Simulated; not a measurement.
# States across Zn/BeO/Os

The density of states of Zn/BeO/Os, layer by layer along the current (PBE). Dotted lines bound the barrier, the dashed one is the Fermi level; the scale's end colour stands for higher values too. The parts are Zn hcp (0001), BeO zinc blende (111) and Os hcp (0001). To fit on one net, parts of the stack are strained in the plane by up to 2.5 %. Spin–orbit coupling is left out. The stack stands between vacuum, so its outermost layers are free surfaces.

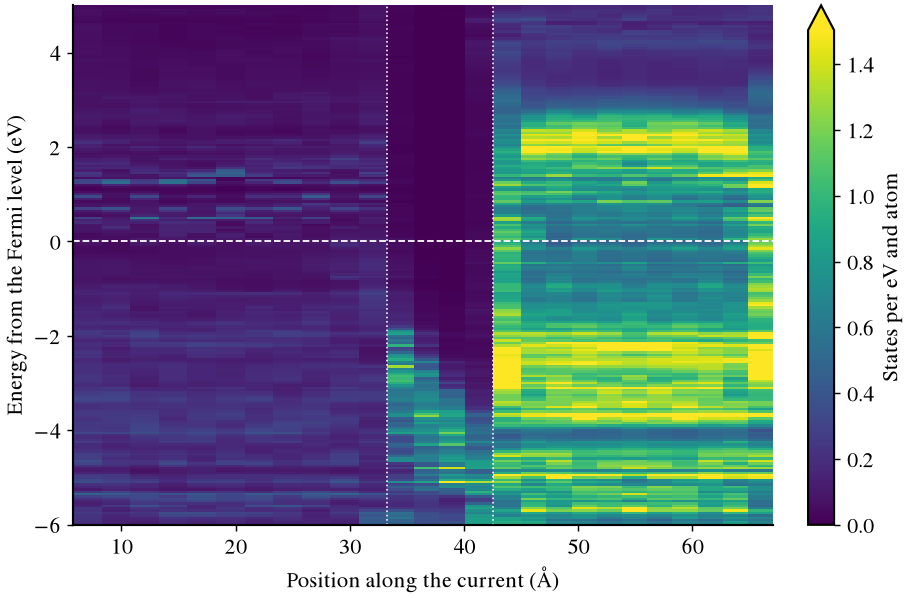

Within 0.15 eV of the Fermi level the layers inside the left electrode have 0.041 to 0.14 states per eV and atom and those inside the right one 0.47 to 0.76; the barrier's first layer has 0.045 (Be/O), its last one 0.032 (Be/O), and those between them 0.0015 to 0.0048. States of a metal reach a little way into an insulator beside it; here few of them are left in the middle.

Unless a measurement is named, the values are calculated.

The run (SCF, transmission and DOS, PBE, Be4Zn11Os11O4, 30 atoms, k-mesh 12×12×1, cutoff 420 eV) took 86 s on 8 threads of Intel Xeon at 2.70GHz, shared host.
